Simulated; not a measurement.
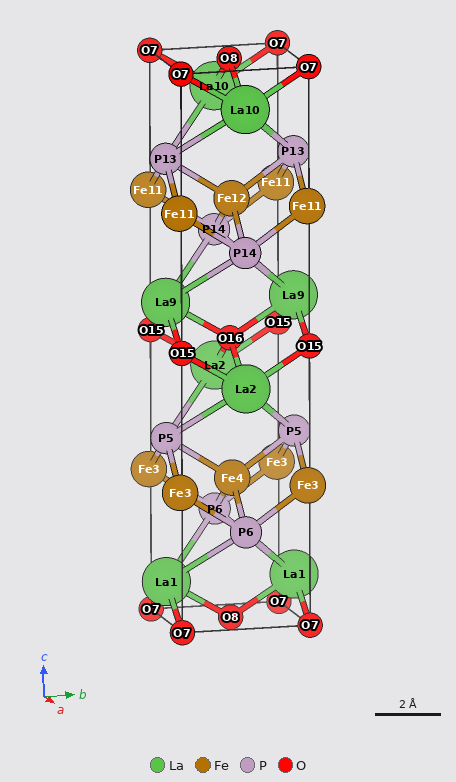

The structure as given in the input (ball-and-stick view of the cell of the calculation, seen slightly off an axis; atoms are numbered from 1 in the order of the input).

**Run report: LaFePO, single-point calculation (part 1 of 2)**

LaFePO (16 atoms in the cell), computed with DFT PBE+U, scalar-relativistic, plane waves, PAW, Ueff = 4 eV on Fe d, spin-polarised.

Figures and captions count atoms from 1; the log counts them from 0 in places.

## Input file
```yaml
crystal:
  lattice:
    - [4.0689010854, -0.0315043189, -0.022051423]
    - [-0.0315043798, 4.0689010853, 0.0220513402]
    - [-0.0920286831, 0.0920290404, 17.4933693939]
  atoms:
    - { symbol: La, position: [0.5036742611, -0.0036742611, 0.0703708671] }
    - { symbol: La, position: [-0.0036742611, 0.5036742611, 0.4296291329] }
    - { symbol: Fe, position: [-0.0122203515, -0.0122203515, 0.25], spin: 4.0 }
    - { symbol: Fe, position: [0.5122203515, 0.5122203515, 0.25], spin: 4.0 }
    - { symbol: P, position: [0.4991887902, 0.0008112098, 0.3270073182] }
    - { symbol: P, position: [0.0008112098, 0.4991887902, 0.1729926818] }
    - { symbol: O, position: [0.0001576188, 0.0001576188, 0.0] }
    - { symbol: O, position: [0.4998423812, 0.4998423812, 0.0] }
    - { symbol: La, position: [0.5036742611, -0.0036742611, 0.5703708671] }
    - { symbol: La, position: [-0.0036742611, 0.5036742611, 0.9296291329] }
    - { symbol: Fe, position: [-0.0122203515, -0.0122203515, 0.75], spin: 4.0 }
    - { symbol: Fe, position: [0.5122203515, 0.5122203515, 0.75], spin: 4.0 }
    - { symbol: P, position: [0.4991887902, 0.0008112098, 0.8270073182] }
    - { symbol: P, position: [0.0008112098, 0.4991887902, 0.6729926818] }
    - { symbol: O, position: [0.0001576188, 0.0001576188, 0.5] }
    - { symbol: O, position: [0.4998423812, 0.4998423812, 0.5] }
basis:
  ecutwfc: 420
  ecutrho_ratio: 4
kpoints:
  mp_grid: { grid: [6, 6, 1] }
hamiltonian:
  xc: pbe
  hubbard: { sites: [{ species: Fe, l: d, u_eff: 4.0 }] }
  pseudopotentials: { kind: paw, frozen_core: stored }
scf:
  occupations: { method: gaussian, width: 0.05 }
  lower_state_search: "off"
output:
  forces: true
  stress: true
  eigenvalues: true
  populations: true
  hubbard: { sites: [{ species: La, l: f }, { species: Fe, l: d }] }
magnetization:
  spin_polarized: true
checkpoint:
  read: start.run
  write: ck
  compress: false
  write_wavefunctions: false
  write_every: 100000
```

Run as:
```bash
dft run input.yaml --threads 4 --pin off --max-ram 10240MiB --backend cpu --events-out ev --progress --plain --runs-dir out
```

## The program's output
```
La: projections on atomic orbitals take those of the free atom [Kr 4d10] 4f0 5s2 5p6 5d1 6s2, of charge +0.00 (hamiltonian.pseudopotentials.projection_atoms); the dataset's partial waves leave at most 1.9e-5 of an orbital's norm unspanned inside its sphere
Fe: projections on atomic orbitals take those of the free atom [Ne] 3s2 3p6 3d6 4s2, of charge +0.00 (hamiltonian.pseudopotentials.projection_atoms); the dataset's partial waves leave at most 1.1e-6 of an orbital's norm unspanned inside its sphere
P: projections on atomic orbitals take those of the free atom [Ne] 3s2 3p3, of charge +0.00 (hamiltonian.pseudopotentials.projection_atoms); the dataset's partial waves leave at most 1.0e-7 of an orbital's norm unspanned inside its sphere
O: projections on atomic orbitals take those of the free atom [He] 2s2 2p4, of charge +0.00 (hamiltonian.pseudopotentials.projection_atoms); the dataset's partial waves leave at most 1.9e-8 of an orbital's norm unspanned inside its sphere
Engine: dft, x86_64-unknown-linux-gnu
Pseudopotentials: kind: paw
Pseudopotential: La, paw, valence charge 11, recommended cutoff 420 eV (normal), La.paw
Pseudopotential: Fe, paw, valence charge 16, recommended cutoff 420 eV (normal), Fe.paw
Pseudopotential: P, paw, valence charge 5, recommended cutoff 420 eV (normal), P.paw
Pseudopotential: O, paw, valence charge 6, recommended cutoff 420 eV (normal), O.paw
Functional definition: PBE
  parameter kappa = 0.804
  parameter beta = 0.06672455060314922
  exchange = pbe_x(kappa = kappa, mu = beta*pi^2/3)
  correlation = pbe_c(beta = beta)
Crystal: 16 atoms, lattice volume = 289.586 Å³
Basis set: ecut = 420 eV, 5669 PW (Γ), exchange–correlation on 60×60×240 points (8 copies of the dense FFT grid, shifted against one another)
Bands: 101, of which v1, the nominal top of the filled ones, is band 76 counted from 1 (75 counted from 0)
Symmetry: 8 space group operations
Space group: C2/m (ITA 12), of the structure as read, at distance tolerance 6.6e-5 Å
Magnetic group: BNS 12.58 (UNI 65), of the structure as read, at distance tolerance 6.6e-5 Å
k-points: 13 of 36
Non-local potential: La, projectors of the file, l = 0: 3, l = 1: 2, l = 2: 2, l = 3: 3
Non-local potential: Fe, projectors of the file, l = 0: 3, l = 1: 2, l = 2: 3, l = 3: 1
Non-local potential: P, projectors of the file, l = 0: 2, l = 1: 2, l = 2: 2
Non-local potential: O, projectors of the file, l = 0: 2, l = 1: 2, l = 2: 1
PAW form: soft (Blöchl's): semilocal exchange-correlation on the pseudo side does not see the compensation charge
PAW one-centre angular grid: La, 590 points (default); XC on 64 Gauss nodes
PAW one-centre angular grid: Fe, 590 points (default); XC on 64 Gauss nodes
PAW one-centre angular grid: P, 110 points (default); XC on 64 Gauss nodes
PAW one-centre angular grid: O, 110 points (default); XC on 64 Gauss nodes
Initial density: read from a saved state, or passed on in memory by an earlier SCF of this step, an earlier step, the calling program or the single point that the run made first
Stability of the state it starts from, as read at its close in the collinear treatment: not read negative (Ritz values of 1 − χ₀K, real part plus size of imaginary part, from 0.020 to 0.024, by its mixing steps under the symmetry group of the SCF that read it); its run was given moments
Starting moments: Σ|m| = 16 μB on 4 of 16 sites; this step starts from the density that it was given
Initial wavefunctions: pseudopotential atomic-orbital guess
Functional: x = pbe(κ = 0.804, μ = 0.2195149727645171), c = pbe(β = 0.06672455060314922)
iter 1 solved again at ethr=7.29e-6 eV; its pass at ethr=3.10e-3 eV (dr2=1.11e-2 eV) is discarded
SCF iter   1: F=—  HF=-48224.975246 eV  |F-HF|=—  |Δ(HF+E_count)|=         —  Δρ=2.14e-3 (↑1.01e-3 ↓2.14e-3)  dr2=9.27e-3  dr2_m=5.62e-3  M=13.496 μB ∫|m|=13.875 μB  β_m=0.30  ethr=7.29e-6  ⟨swp⟩=3.6  Hψ=18399  notcnv=0
preconditioner: auto → Kerker (q_TF=auto, 2.450 Å⁻¹)  [metal: Δε(μ)=0.025 eV  Ē_g=10.078 eV  σ=0.050 eV  W_gap=0.26  n_scr=80 (ndim 8)  ℏωp=23.1 eV  f_vac=0.000  D(μ)=6.84/eV (n_scr^D=38)]
spin=Collinear: Kerker preconditioning applied to the charge; magnetization (m = ρ↑ − ρ↓) channel mixes plain (no charge-response kernel on spin).
SCF iter   2: F=—  HF=-48224.976720 eV  |F-HF|=—  |Δ(HF+E_count)|=   1.47e-3  Δρ=1.50e-3 (↑1.03e-3 ↓1.50e-3)  dr2=3.42e-3  dr2_m=3.63e-3  M=13.488 μB ∫|m|=13.871 μB  β_m=0.65  ethr=6.10e-6  ⟨swp⟩=2.0  Hψ=3135  notcnv=0
SCF iter   3: F=—  HF=-48224.981678 eV  |F-HF|=—  |Δ(HF+E_count)|=   4.96e-3  Δρ=1.12e-3 (↑4.58e-4 ↓1.12e-3)  dr2=7.10e-3  dr2_m=4.23e-4  M=13.452 μB ∫|m|=13.841 μB  β_m=0.58  ethr=2.25e-6  ⟨swp⟩=2.1  Hψ=4776  notcnv=0
SCF iter   4: F=—  HF=-48224.981377 eV  |F-HF|=—  |Δ(HF+E_count)|=   3.01e-4  Δρ=3.21e-4 (↑1.49e-4 ↓3.21e-4)  dr2=3.25e-4  dr2_m=8.72e-5  M=13.455 μB ∫|m|=13.847 μB  β_m=0.79  ethr=2.25e-6  ⟨swp⟩=2.4  Hψ=4953  notcnv=0  defer=1
SCF iter   5: F=—  HF=-48224.981479 eV  |F-HF|=—  |Δ(HF+E_count)|=   1.02e-4  Δρ=2.04e-4 (↑7.72e-5 ↓2.04e-4)  dr2=2.06e-4  dr2_m=2.54e-5  M=13.457 μB ∫|m|=13.848 μB  β_m=0.82  ethr=2.14e-7  ⟨swp⟩=2.1  Hψ=3944  notcnv=0
SCF iter   6: F=—  HF=-48224.981567 eV  |F-HF|=—  |Δ(HF+E_count)|=   8.79e-5  Δρ=1.22e-4 (↑5.94e-5 ↓1.22e-4)  dr2=1.10e-4  dr2_m=6.56e-6  M=13.456 μB ∫|m|=13.848 μB  β_m=0.90  ethr=1.35e-7  ⟨swp⟩=2.0  Hψ=4077  notcnv=0
SCF iter   7: F=—  HF=-48224.981599 eV  |F-HF|=—  |Δ(HF+E_count)|=   3.22e-5  Δρ=5.42e-5 (↑4.52e-5 ↓5.42e-5)  dr2=1.44e-5  dr2_m=2.24e-6  M=13.455 μB ∫|m|=13.847 μB  β_m=0.95  ethr=7.21e-8  ⟨swp⟩=2.1  Hψ=3547  notcnv=0
SCF iter   8: F=—  HF=-48224.981890 eV  |F-HF|=—  |Δ(HF+E_count)|=   2.91e-4  Δρ=4.59e-5 (↑3.55e-5 ↓4.59e-5)  dr2=4.32e-6  dr2_m=1.95e-6  M=13.455 μB ∫|m|=13.848 μB  β_m=0.98  ethr=9.49e-9  ⟨swp⟩=2.7  Hψ=4757  notcnv=0
SCF iter   9: F=—  HF=-48224.981922 eV  |F-HF|=—  |Δ(HF+E_count)|=   3.25e-5  Δρ=4.57e-5 (↑1.24e-5 ↓4.57e-5)  dr2=3.71e-6  dr2_m=1.22e-6  M=13.454 μB ∫|m|=13.847 μB  β_m=0.55  ethr=2.84e-9  ⟨swp⟩=2.6  Hψ=4813  notcnv=0
SCF iter  10: F=—  HF=-48224.981963 eV  |F-HF|=—  |Δ(HF+E_count)|=   4.09e-5  Δρ=4.02e-5 (↑4.51e-6 ↓4.02e-5)  dr2=1.25e-6  dr2_m=1.07e-6  M=13.453 μB ∫|m|=13.846 μB  β_m=0.76  ethr=2.44e-9  ⟨swp⟩=2.8  Hψ=4871  notcnv=0
SCF iter  11: F=—  HF=-48224.982024 eV  |F-HF|=—  |Δ(HF+E_count)|=   6.13e-5  Δρ=3.74e-5 (↑3.16e-6 ↓3.74e-5)  dr2=1.23e-6  dr2_m=9.16e-7  M=13.452 μB ∫|m|=13.845 μB  β_m=0.08  ethr=8.22e-10  ⟨swp⟩=3.3  Hψ=5226  notcnv=0
SCF iter  12: F=—  HF=-48224.982057 eV  |F-HF|=—  |Δ(HF+E_count)|=   3.27e-5  Δρ=3.51e-5 (↑4.00e-6 ↓3.51e-5)  dr2=7.92e-7  dr2_m=8.34e-7  M=13.451 μB ∫|m|=13.845 μB  β_m=0.09  ethr=8.11e-10  ⟨swp⟩=3.0  Hψ=5028  notcnv=0
SCF iter  13: F=—  HF=-48224.982100 eV  |F-HF|=—  |Δ(HF+E_count)|=   4.25e-5  Δρ=3.24e-5 (↑4.67e-6 ↓3.24e-5)  dr2=7.41e-7  dr2_m=7.20e-7  M=13.451 μB ∫|m|=13.845 μB  β_m=0.25  ethr=5.21e-10  ⟨swp⟩=3.3  Hψ=5268  notcnv=0
SCF iter  14: F=—  HF=-48224.982219 eV  |F-HF|=—  |Δ(HF+E_count)|=   1.19e-4  Δρ=2.21e-5 (↑3.19e-6 ↓2.21e-5)  dr2=4.03e-7  dr2_m=3.19e-7  M=13.448 μB ∫|m|=13.843 μB  β_m=0.70  ethr=4.87e-10  ⟨swp⟩=4.7  Hψ=7038  notcnv=0
SCF iter  15: F=—  HF=-48224.982302 eV  |F-HF|=—  |Δ(HF+E_count)|=   8.26e-5  Δρ=3.19e-5 (↑8.77e-6 ↓3.19e-5)  dr2=6.03e-7  dr2_m=7.84e-7  M=13.445 μB ∫|m|=13.841 μB  β_m=0.69  ethr=2.65e-10  ⟨swp⟩=5.1  Hψ=9500  notcnv=0
SCF iter  16: F=—  HF=-48224.982306 eV  |F-HF|=—  |Δ(HF+E_count)|=   4.50e-6  Δρ=2.35e-5 (↑4.91e-6 ↓2.35e-5)  dr2=4.75e-7  dr2_m=4.02e-7  M=13.445 μB ∫|m|=13.841 μB  β_m=0.85  ethr=2.65e-10  ⟨swp⟩=3.0  Hψ=5024  notcnv=0
SCF iter  17: F=—  HF=-48224.982307 eV  |F-HF|=—  |Δ(HF+E_count)|=   1.32e-6  Δρ=1.56e-5 (↑5.79e-6 ↓1.56e-5)  dr2=2.17e-7  dr2_m=1.97e-7  M=13.445 μB ∫|m|=13.841 μB  β_m=0.92  ethr=2.65e-10  ⟨swp⟩=2.6  Hψ=4792  notcnv=0
SCF iter  18: F=—  HF=-48224.982309 eV  |F-HF|=—  |Δ(HF+E_count)|=   1.72e-6  Δρ=5.44e-6 (↑3.77e-6 ↓5.44e-6)  dr2=1.08e-7  dr2_m=1.87e-8  M=13.445 μB ∫|m|=13.841 μB  β_m=0.76  ethr=1.43e-10  ⟨swp⟩=3.0  Hψ=5173  notcnv=0
SCF iter  19: F=-48224.982309 eV  HF=-48224.982309 eV  |F-HF|=1.72e-8  |Δ(HF+E_count)|=   1.61e-7  Δρ=1.75e-6 (↑8.04e-7 ↓1.75e-6)  dr2=1.84e-8  dr2_m=9.03e-10  M=13.445 μB ∫|m|=13.841 μB  ethr=6.58e-11  ⟨swp⟩=8.0  Hψ=11335  notcnv=0
SCF 1 converged in 19 iterations: F = -48224.982309 eV  dr2 = 1.84e-8
  greatest PAW one-centre occupation: 1.004 electrons in one spin orbital (limit 2), on the Fe atom at site 11 (counted from 0), in its partial waves of l = 1
```

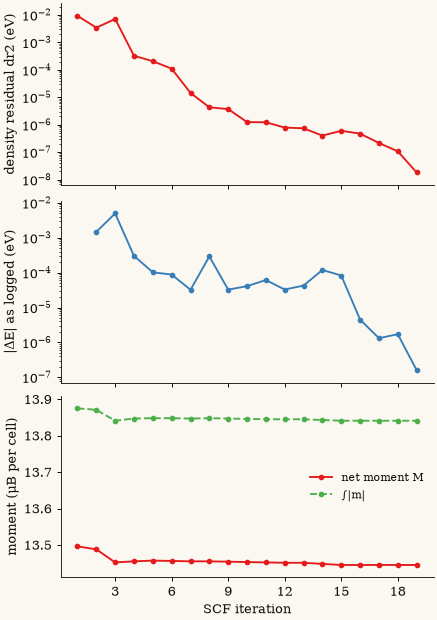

Convergence of the self-consistent field: density residual dr2, size of the energy change and magnetic moment against the SCF iteration. The residual comes down, with one marked jump up, by a factor of about 2, at step 3. The net moment stays at 13.4 μB per cell.

```
SCF converged after 19 iterations
Magnetization: 13.4453 μB (82.7227 up, 69.2773 down)
Absolute magnetization: 13.8409 μB (∫|ρ↑−ρ↓|, with the PAW one-centre terms)
Spin contamination: 0.4097 ħ² per cell (⟨S²⟩ above its minimum at these occupations)
Per-site moments (μB) at R_I (Å): [(0.014217012037571518, 0.9804160046290693), (0.014217012037571503, 0.9804160046290693), (3.04420907764956, 0.9962086056574587), (3.044209077649561, 0.9962086056574586), (0.004194384207431835, 0.9962086056574586), (0.004194384207432363, 0.9962086056574587), (0.004907152615637658, 0.9804160046290689), (0.004907152615637912, 0.9804160046290687), (0.014217012037571534, 0.9804160046290693), (0.01421701203757152, 0.9804160046290687), (3.044209077649561, 0.9962086056574586), (3.04420907764956, 0.9962086056574582), (0.004194384207431783, 0.9962086056574582), (0.0041943842074322595, 0.9962086056574586), (0.004907152615637196, 0.9804160046290693), (0.004907152615637358, 0.9804160046290693)]
Free energy (F): -48224.982309 eV
Harris-Foulkes:  -48224.982309 eV  (|F-HF|=1.72e-8)
Internal energy: -48224.974613 eV  (E = F + TS)
E sigma→0 (E₀):  -48224.978461 eV
Entropy (-TS):   -0.007696 eV (-0.481 meV/atom)
Fermi energy:    10.932980 eV
--- Per-component energies (eV) ---
  E_band       = -1397.582420
  E_kinetic    = 3130.900153
  E_local      = -16717.274826  (includes V_loc(G=0)·N_el)
  E_nonlocal   = 1620.932021
  E_hartree    = 7034.224156
  E_xc         = -1564.916418
  E_vxc        = -1809.847423  (∫ρ·V_xc dr)
  E_hubbard    = 5.828412  (on-site DFT+U / exact-exchange correction)
  E_vhub       = -40.866381  (the Hubbard potential's part of the band-sum identity)
  E_paw        = -30059.618239  (= ΣΔE_a)
  E_vpaw       = -1649.908185  (= ΣTr[D̂ρ^β])
  E_aug_tail   = 0.013171  (compensation charges beyond the density's cutoff)
  E_ewald      = -11675.063043
  E_smearing   = -0.007696  (= −TS)
  E_closure    = -0.000000  (closes the sum)
  Σ components = -48224.982309   (vs F -48224.982309, Δ=0.00e0)
--- Forces (eV/Å), atoms counted from 1 ---
  atom   1  La    -0.01728663     0.01728663    -0.05468156
  atom   2  La     0.01728663    -0.01728663     0.05468156
  atom   3  Fe     0.21505006     0.21505007    -0.00000000
  atom   4  Fe    -0.21505006    -0.21505007     0.00000000
  atom   5  P     -0.12543942     0.12543942     0.20547534
  atom   6  P      0.12543942    -0.12543942    -0.20547534
  atom   7  O     -0.00718293    -0.00718293     0.00000000
  atom   8  O      0.00718293     0.00718293    -0.00000000
  atom   9  La    -0.01728663     0.01728663    -0.05468156
  atom  10  La     0.01728663    -0.01728663     0.05468156
  atom  11  Fe     0.21505006     0.21505007    -0.00000000
  atom  12  Fe    -0.21505006    -0.21505007     0.00000000
  atom  13  P     -0.12543942     0.12543942     0.20547534
  atom  14  P      0.12543942    -0.12543942    -0.20547534
  atom  15  O     -0.00718293    -0.00718293     0.00000000
  atom  16  O      0.00718293     0.00718293    -0.00000000
  max |Σ_I F_I| component: 1.11e-16 eV/Å
--- Stress (GPa, compression-positive) ---
        0.490797      -0.564639      -0.170847
       -0.564639       0.490797       0.170847
       -0.170846       0.170846       1.088000
  P = ⅓ Tr σ = 0.6899 GPa (6.899 kbar)
--- Band table (eV; the first three rows and the last of 26) ---
```

Time and hardware: a run of the PBE+U single point behind this (16 atoms in its input) took 45 s of wall time on 4 threads of Intel Xeon Platinum 8259CL (Skylake/Cascade Lake), with a peak memory of 1.6 GiB. The host was shared, so the time is rough. The program was a development build.
